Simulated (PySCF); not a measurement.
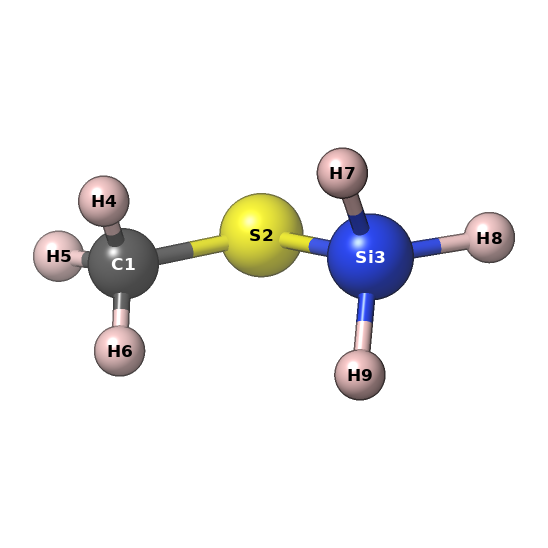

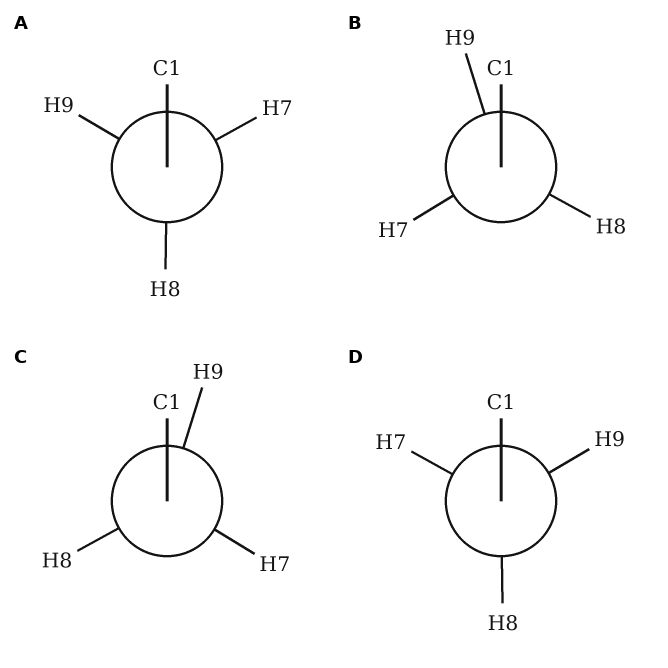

Depth is shown by fading: the farther an atom, the more it takes the colour of the background. Bonds that would overlap in a projection are set slightly apart. The geometry was computed by an optimisation with PBE0-D3(BJ)/def2-SVP. No frequency run is at hand to confirm it as a minimum.

### Which Newman projection shows the view along S2–Si3, with S2 in front?

D. The torsion angle C1–S2–Si3–H7 is −61°, synclinal (gauche).

The PBE0-D3(BJ)/def2-SVP geometry optimisation behind this (9 atoms in its input) needed 9.4 s (wall time) on one thread of Intel Xeon Platinum 8259CL, with a peak memory of 0.34 GiB. The host was shared, so the time is rough.
